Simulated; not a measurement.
**Single-point calculation, with input and output: C₆F₆ (charge −1)**

C₆F₆, charge −1, multiplicity 2, computed with UKS PBE-D4/def2-TZVPPD.

The geometry comes from this level: PBE0-D4/def2-TZVPD.

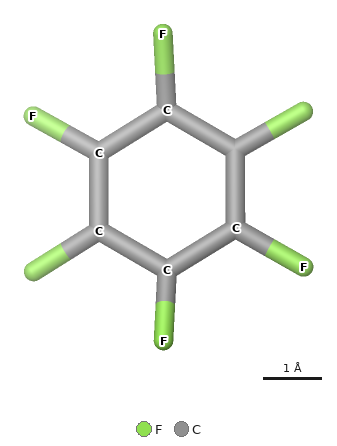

The structure (stick view, seen on its broad side). Bond lengths as drawn: C–C 1.37 to 1.40 Å and C–F 1.36 to 1.38 Å.

## Input file
```yaml
crystal:
  periodic: [false, false, false]
  atoms:
    - { symbol: F, position_ang: [2.66385774, 0.54479773, 0.32716603] }
    - { symbol: C, position_ang: [1.34834611, 0.27393817, 0.09218985] }
    - { symbol: C, position_ang: [0.92482701, -1.02270495, 0.02188698] }
    - { symbol: F, position_ang: [1.82018918, -2.03751433, 0.18846776] }
    - { symbol: C, position_ang: [-0.43421557, -1.32841572, -0.06114236] }
    - { symbol: F, position_ang: [-0.81538974, -2.529181, -0.62525304] }
    - { symbol: C, position_ang: [-1.35057995, -0.27661342, -0.02904925] }
    - { symbol: F, position_ang: [-2.67877669, -0.56240985, 0.08640013] }
    - { symbol: C, position_ang: [-0.92707059, 1.0200225, 0.04144429] }
    - { symbol: F, position_ang: [-1.83528286, 2.01980501, 0.22817183] }
    - { symbol: C, position_ang: [0.43347612, 1.3274876, 0.08306246] }
    - { symbol: F, position_ang: [0.85072926, 2.57048826, -0.34855468] }
magnetization:
  spin_polarized: true
  initial_magnetization: 1
total_charge: -1
basis:
  gaussian: { orbitals: def2-TZVPPD.json }
hamiltonian:
  xc: pbe
  dispersion: d4
```

Command:
```bash
dft run input.yaml --threads 8 --pin off --max-ram 22528MiB --backend cpu --events-out ev --progress --plain --runs-dir out
```

## Output
```
Engine: dft, x86_64-unknown-linux-gnu
Functional definition: PBE
  parameter kappa = 0.804
  parameter beta = 0.06672455060314922
  exchange = pbe_x(kappa = kappa, mu = beta*pi^2/3)
  correlation = pbe_c(beta = beta)
2226 factors; their error is unknown
mean field evaluation 1: about -22501.4420 eV, gradient 4.2e1 eV
mean field evaluation 2: about -22483.3366 eV, gradient 7.4e1 eV
mean field evaluation 4: about -22508.9140 eV, gradient 5.2e0 eV
mean field evaluation 8: about -22508.9969 eV, gradient 1.4e-1 eV
mean field evaluation 16: about -22508.9559 eV, gradient 1.1e-3 eV
mean field -22508.95588777 eV, -827.1888717571 hartree, gradient 7.7e-5 eV, S^2 0.753107; 0 other end points of the search recorded, 0 dependent functions left out
reference -22508.95595510 eV, -827.1888742318 hartree; 46, 45 occupied and 416, 417 virtual orbitals, 2226 factors
Total energy: -22509.34903981 eV, -827.2033198283 hartree
```

## Summary

| quantity | value |
| --- | --- |
| outcome | converged |
| total energy | −22509.3490 eV |
| mean-field energy | −22508.9560 eV |
| ⟨S²⟩ | 0.753 |
| SCF solution under orbital rotations | stable |
| hardware | 8 threads of AMD EPYC (Zen 5), 32 GiB of memory available, shared host |
| wall time | 3.8 s (CPU time 27 s) |
| peak memory | 1.4 GiB |
